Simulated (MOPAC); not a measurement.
# AlH2Cl3O (SMILES [OH2+][Al-]([Cl])([Cl])[Cl]): PM6-D3

What is the adiabatic ionisation energy of AlH2Cl3O at PM6-D3? 

The calculation is run with MOPAC 23.2.5.

7 further runs of the same task are left out: 7 set aside as unsound or not needed.

### 1 The system as given

AlH2Cl3O: 7 atoms, total charge 0, spin state singlet. SMILES: `[OH2+][Al-]([Cl])([Cl])[Cl]`. All atoms were displaced at random from a relaxed shape. The run starts from this shape.

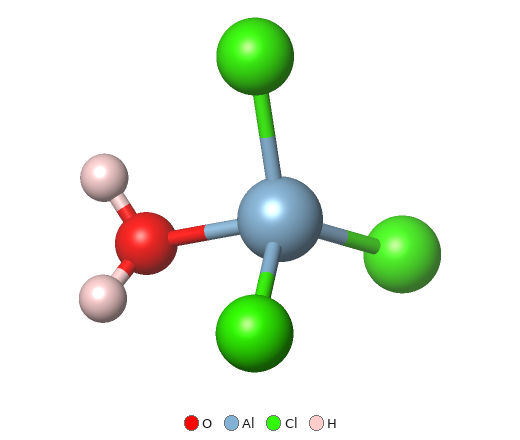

Viewed from a chosen angle; oxygen red, aluminium light blue, chlorine green, hydrogen pink.

### 2 A structure relaxation at PM6-D3

Contents of job.mop:

```
pm6-d3 mullik precise gnorm=0.05 disp cycles=300 ef aux(precision=6) threads=1
PM6-D3 optimise
[OH2+][Al-]([Cl])([Cl])[Cl]
O     -0.711756     0.509904     0.767809
Al     0.349276    -0.526332    -0.520103
Cl     2.089002    -0.685003     0.631397
Cl    -0.760446    -2.307424    -0.790322
Cl     0.306019     0.862170    -2.097947
H     -0.986655     1.358702     0.376719
H     -0.213325     0.694184     1.576955
```

Launch:

```
$ mopac job.mop
```

job.out:

```text
MOPAC v23.2.5
PM6-D3 CALCULATION RESULTS
[...]
 *  GNORM      - EXIT WHEN GRADIENT NORM DROPS BELOW 0.050
[...]
           Empirical Formula: H2 O Al Cl3  =     7 atoms
      MOLECULAR POINT GROUP   :   C1
[...]
 CYCLE:     1 TIME:   0.008 TIME LEFT:  2.00D  GRAD.:    46.661 HEAT: -217.7662
[...]
 CYCLE:    32 TIME:   0.004 TIME LEFT:  2.00D  GRAD.:     0.032 HEAT: -220.3467
[...]
     SCF FIELD WAS ACHIEVED
[...]
                              SUM =       -220.34669 KCAL/MOL = FINAL HEAT OF FORMATION
          TOTAL ENERGY            =      -1140.17340 EV
          ELECTRONIC ENERGY       =      -3038.73271 EV
          CORE-CORE REPULSION     =       1898.55930 EV
          COSMO AREA              =        143.12 SQUARE ANGSTROMS
          COSMO VOLUME            =        137.13 CUBIC ANGSTROMS
          GRADIENT NORM           =          0.03201          =       0.01210 PER ATOM
          IONIZATION POTENTIAL    =         11.126982 EV
          HOMO LUMO ENERGIES (EV) =        -11.127  0.071
          NO. OF FILLED LEVELS    =         16
          MOLECULAR WEIGHT        =        151.3557         POINT GROUP:  Cs
[...]
                             CARTESIAN COORDINATES
   1    O       -0.673450749     0.476636157     0.721901895
   2   Al        0.382724225    -0.614911735    -0.589756689
   3   Cl        2.059846681    -0.629107461     0.664243398
   4   Cl       -0.798208569    -2.304300815    -0.772655195
   5   Cl        0.285177976     0.898834485    -2.034402848
   6    H       -0.908388329     1.361158771     0.315325915
   7    H       -0.096782620     0.715099408     1.505180358
           Empirical Formula: H2 O Al Cl3  =     7 atoms
      MOLECULAR POINT GROUP   :   Cs
[...]
              NET ATOMIC CHARGES AND DIPOLE CONTRIBUTIONS
  ATOM NO.   TYPE          CHARGE      No. of ELECS.   s-Pop       p-Pop       d-Pop
    1          O          -0.476155        6.4762     1.75923     4.71692
    2         Al           0.811725        2.1883     0.80071     1.32000     0.06757
    3         Cl          -0.363486        7.3635     1.98936     5.36980     0.00432
    4         Cl          -0.304314        7.3043     1.98862     5.31177     0.00392
    5         Cl          -0.364948        7.3649     1.98938     5.37125     0.00433
    6          H           0.348530        0.6515     0.65147
    7          H           0.348649        0.6514     0.65135
 DIPOLE           X         Y         Z       TOTAL
 POINT-CHG.    -1.580     2.880     2.634     4.210
 HYBRID         0.240     0.245    -0.029     0.344
 SUM           -1.340     3.125     2.605     4.283
[...]
 * JOB ENDED NORMALLY *
[...]
```

Wall time 0.18 s (1 thread of Intel Xeon 6975P-C (Granite Rapids), shared host).

The path in brief:

| step | energy from the first frame kept (eV) | largest force (eV/Å) |
| --- | --- | --- |
| 0 | 0.0000 | 1.4120 |
| 2 | -0.0725 | 0.5071 |
| 4 | -0.0911 | 0.2048 |
| 6 | -0.1023 | 0.2194 |
| 8 | -0.1076 | 0.0681 |
| 10 | -0.1090 | 0.0726 |
| 12 | -0.1098 | 0.0412 |
| 14 | -0.1105 | 0.0484 |
| 16 | -0.1109 | 0.0308 |
| 18 | -0.1112 | 0.0444 |
| 20 | -0.1115 | 0.0125 |
| 22 | -0.1117 | 0.0345 |
| 24 | -0.1118 | 0.0140 |
| 26 | -0.1119 | 0.0047 |
| 28 | -0.1119 | 0.0023 |
| 30 | -0.1119 | 0.0019 |
| 31 | -0.1119 | 0.0009 |

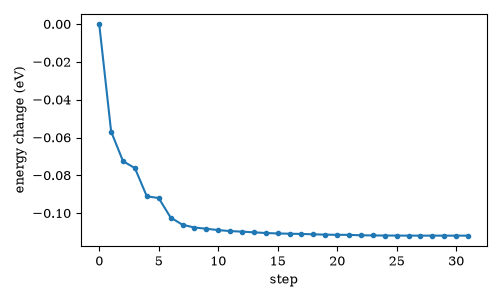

Energy along the run.

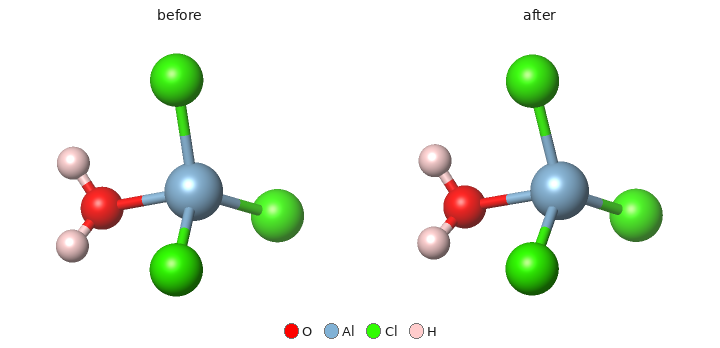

Before and after, at one scale.

After the run. Bond lengths: O1–Al2 2.007 Å, Al2–Cl3 2.094 Å, Al2–Cl4 2.069 Å, Al2–Cl5 2.095 Å, O1–H6 1.001 Å, O1–H7 1.001 Å. Angles: O1–Al2–Cl3 91.9°, O1–Al2–Cl4 101.6°, O1–Al2–Cl5 91.9°, Cl3–Al2–Cl4 120.3°, Cl3–Al2–Cl5 117.1°, Cl4–Al2–Cl5 120.2°, Al2–O1–H6 109.8°, Al2–O1–H7 109.7°, H6–O1–H7 104.0°.

### 3 The doublet cation: a structure relaxation at PM6-D3

Contents of alcl3h2o.mop:

```
DOUBLET UHF CYCLES=300 CHARGE=1 GNORM=0.05 DISP PM6-D3 AUX(PRECISION=6) THREADS=1
AlCl3H2O optimise

O     -0.673451 1     0.476636 1     0.721902 1
Al     0.382724 1    -0.614912 1    -0.589757 1
Cl     2.059847 1    -0.629107 1     0.664243 1
Cl    -0.798209 1    -2.304301 1    -0.772655 1
Cl     0.285178 1     0.898834 1    -2.034403 1
H     -0.908388 1     1.361159 1     0.315326 1
H     -0.096783 1     0.715099 1     1.505180 1
```

Launch:

```
$ mopac alcl3h2o.mop
```

alcl3h2o.out:

```text
MOPAC v23.2.5
PM6-D3 CALCULATION RESULTS
[...]
 *  GNORM      - EXIT WHEN GRADIENT NORM DROPS BELOW 0.050
[...]
           Empirical Formula: H2 O Al Cl3  =     7 atoms
      MOLECULAR POINT GROUP   :   Cs
[...]
 CYCLE:     1 TIME:   0.012 TIME LEFT:  2.00D  GRAD.:    98.780 HEAT:  33.53655
[...]
 CYCLE:    66 TIME:   0.004 TIME LEFT:  2.00D  GRAD.:     0.039 HEAT:  10.93373
[...]
     SCF FIELD WAS ACHIEVED
[...]
                              SUM =         10.93373 KCAL/MOL = FINAL HEAT OF FORMATION
          TOTAL ENERGY            =      -1130.17019 EV
          ELECTRONIC ENERGY       =      -3055.56093 EV
          CORE-CORE REPULSION     =       1925.39075 EV
          COSMO AREA              =        140.38 SQUARE ANGSTROMS
          COSMO VOLUME            =        135.05 CUBIC ANGSTROMS
          GRADIENT NORM           =          0.03926          =       0.01484 PER ATOM
          IONIZATION POTENTIAL    =         15.748429 EV
          ALPHA SOMO LUMO (EV)    =        -15.748 -5.071
          BETA  SOMO LUMO (EV)    =        -15.998 -8.171
          NO. OF ALPHA ELECTRONS  =         16
          NO. OF BETA  ELECTRONS  =         15
          MOLECULAR WEIGHT        =        151.3557         POINT GROUP:  C1
[...]
                             CARTESIAN COORDINATES
   1    O       -0.625859631     0.395082919     0.869351580
   2   Al        0.605928747    -0.534577198    -0.318338760
   3   Cl        2.256683676    -0.636051534     0.841643516
   4   Cl       -0.834864762    -1.803633629    -1.247082249
   5   Cl       -0.043407086     0.413582616    -2.128396474
   6    H       -1.153793745     1.141305381     0.458984205
   7    H       -0.197066488     0.793984323     1.688824898
           Empirical Formula: H2 O Al Cl3  =     7 atoms
      MOLECULAR POINT GROUP   :   C1
[...]
              NET ATOMIC CHARGES AND DIPOLE CONTRIBUTIONS
  ATOM NO.   TYPE          CHARGE      No. of ELECS.   s-Pop       p-Pop       d-Pop
    1          O          -0.488971        6.4890     1.72857     4.76041
    2         Al           0.879504        2.1205     0.78652     1.26136     0.07261
    3         Cl          -0.171499        7.1715     1.98881     5.17785     0.00484
    4         Cl           0.048953        6.9510     1.99060     4.95385     0.00660
    5         Cl          -0.025972        7.0260     1.99109     5.02828     0.00660
    6          H           0.376279        0.6237     0.62372
    7          H           0.381705        0.6183     0.61829
 DIPOLE           X         Y         Z       TOTAL
 POINT-CHG.    -2.175     2.855     2.432     4.336
 HYBRID         0.007     0.237    -0.087     0.253
 SUM           -2.168     3.092     2.344     4.445
[...]
                    (S**2)  =    0.752179
[...]
 * JOB ENDED NORMALLY *
[...]
```

It took 0.4 s on 1 thread of Intel Xeon 6975P-C (Granite Rapids), shared host.

Steps, from the record of the run:

| step | energy from the first frame kept (eV) | largest force (eV/Å) |
| --- | --- | --- |
| 0 | 0.0000 | 3.5334 |
| 3 | -0.2255 | 1.5333 |
| 6 | -0.3515 | 0.3249 |
| 9 | -0.4416 | 0.4338 |
| 12 | -0.4489 | 0.0550 |
| 15 | -0.4503 | 0.0528 |
| 18 | -0.4531 | 0.0705 |
| 21 | -0.4544 | 0.0315 |
| 24 | -0.4553 | 0.0308 |
| 27 | -0.4557 | 0.0340 |
| 30 | -0.4563 | 0.0184 |
| 33 | -0.4570 | 0.0282 |
| 36 | -0.6914 | 1.7806 |
| 39 | -0.8865 | 0.5967 |
| 42 | -0.9562 | 0.3068 |
| 45 | -0.9774 | 0.1036 |
| 48 | -0.9788 | 0.0139 |
| 51 | -0.9789 | 0.0119 |
| 54 | -0.9792 | 0.0627 |
| 57 | -0.9800 | 0.0160 |
| 60 | -0.9801 | 0.0148 |
| 63 | -0.9802 | 0.0019 |
| 65 | -0.9802 | 0.0010 |

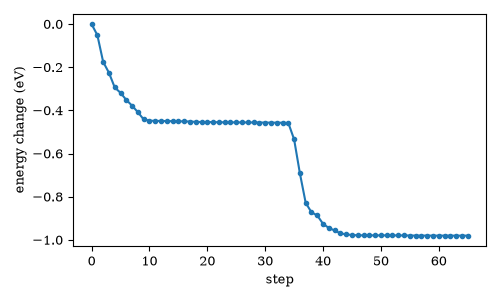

Energy along the run.

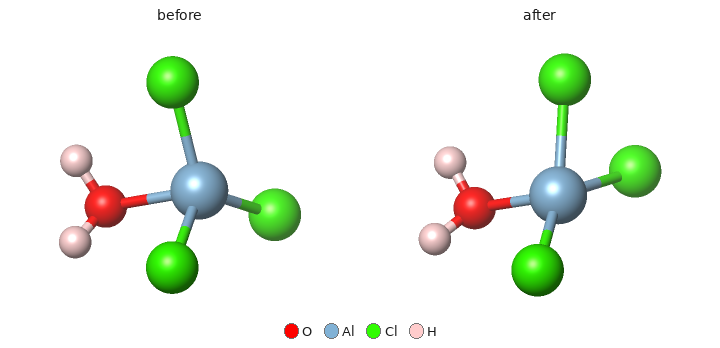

Before and after, at one scale.

After the run. Bond lengths: O1–Al2 1.947 Å, Al2–Cl3 2.020 Å, Al2–Cl4 2.133 Å, Al2–Cl5 2.144 Å, O1–H6 1.002 Å, O1–H7 1.007 Å. Angles: O1–Al2–Cl3 101.0°, O1–Al2–Cl4 97.0°, O1–Al2–Cl5 96.4°, Cl3–Al2–Cl4 140.5°, Cl3–Al2–Cl5 139.0°, Cl4–Al2–Cl5 72.0°, Al2–O1–H6 116.0°, Al2–O1–H7 114.6°, H6–O1–H7 105.2°.

### 4 Summary of results

At PM6-D3:

```
                                                               quantity            value
                                 run 1, PM6-D3: total energy at the end     -41.90060 Eh
                                           run 1, PM6-D3: dipole moment           4.28 D
                                             run 1, PM6-D3: HOMO energy        -11.13 eV
                                             run 1, PM6-D3: LUMO energy          0.07 eV
                                           run 1, PM6-D3: HOMO–LUMO gap         11.20 eV
                                       run 1, PM6-D3: dispersion energy     -9.73 kJ/mol
                                       run 1, PM6-D3: heat of formation  -220.3 kcal/mol
                                doublet cation: total energy at the end     -41.53299 Eh
                             doublet cation: HOMO energy (over α and β)        -15.75 eV
                             doublet cation: LUMO energy (over α and β)         -8.17 eV
                                      doublet cation: dispersion energy     -7.73 kJ/mol
                                      doublet cation: heat of formation    10.9 kcal/mol
                                                   doublet cation: ⟨S²⟩            0.752
adiabatic ionisation energy (to the doublet cation, no zero-point term)        10.029 eV
```

In words: The adiabatic ionisation energy (to the doublet cation, no zero-point term) is 10.03 eV (231 kcal/mol). The optimisation (run 1, PM6-D3) took 31 steps and changed the energy by -0.112 eV. The optimisation (doublet cation) took 65 steps and changed the energy by -0.980 eV.
